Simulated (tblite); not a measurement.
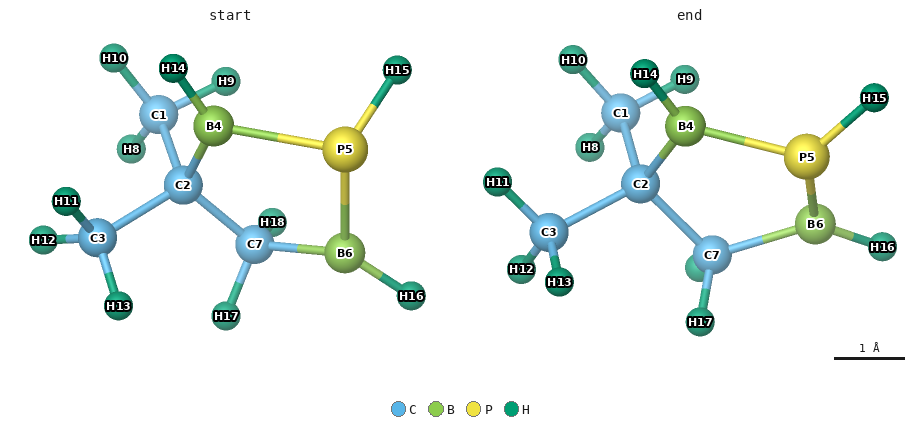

The structure of C4H11B2P before (left) and after (right) a relaxation, at one scale.

Style: ball-and-stick. Shown from a free direction.

These are results of tblite 0.8.0, GFN2-xTB geometry optimisation, gas phase, not measurements. 

Question: Describe what moved and what it gained.

Answer: The energy falls by 127.7 kJ/mol in 125 geometry steps. H16 moves most after the best rigid fit: 1.00 Å. By element the largest moves are H 1.00 Å, B 0.62 Å, P 0.18 Å, C 0.16 Å. Some distances before and after: B4–P5 1.943 → 1.804 Å, P5–B6 1.936 → 1.812 Å, C2–C7 1.447 → 1.556 Å, P5–H15 1.466 → 1.374 Å. Among the angles between lasting bonds that change: B4–P5–H15 108.1° → 123.7°, B6–P5–H15 111.9° → 124.8°, C3–C2–B4 105.6° → 114.0°. Among other motions, torsion angles change about C2–C7 by about 35°, C2–C3 by about 35°, B6–C7 by about 35°. The run took 0.84 s on 1 thread of Arm Neoverse V1, with other jobs on the host.
